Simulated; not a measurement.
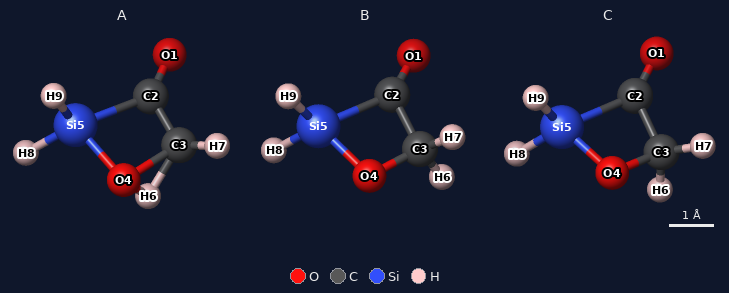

3 geometries from a converged minimum-energy path of C2H4O2Si, shuffled. The picture is a ball-and-stick view, seen at a tilt.

All numbers below come from UKS PBE-D4/def2-SVP. Set-up: 5 movable images; climbing image; force threshold 0.05 eV/Å; iteration limit 60; starting path through a guess of the saddle point.

**Which of them lies highest in energy?**

A. In order along the path, whose images run from 0 to 6: B (image 0, 0.0 kJ/mol), C (image 2, +45.0 kJ/mol), A (image 4, +267.8 kJ/mol). A hydrogen atom shifts from one atom to another. Breaking: C3–H6 (1.12 → 1.39 at the top → 2.05 Å). Forming: O4–H6 (2.13 → 1.12 at the top → 0.98 Å).

Of two timed runs behind this, the shorter took 90 s of wall time and the longer 3.3 min, on 2 threads of Intel Xeon Platinum 8259CL (Skylake/Cascade Lake). The hosts were shared, and the program was a development build.
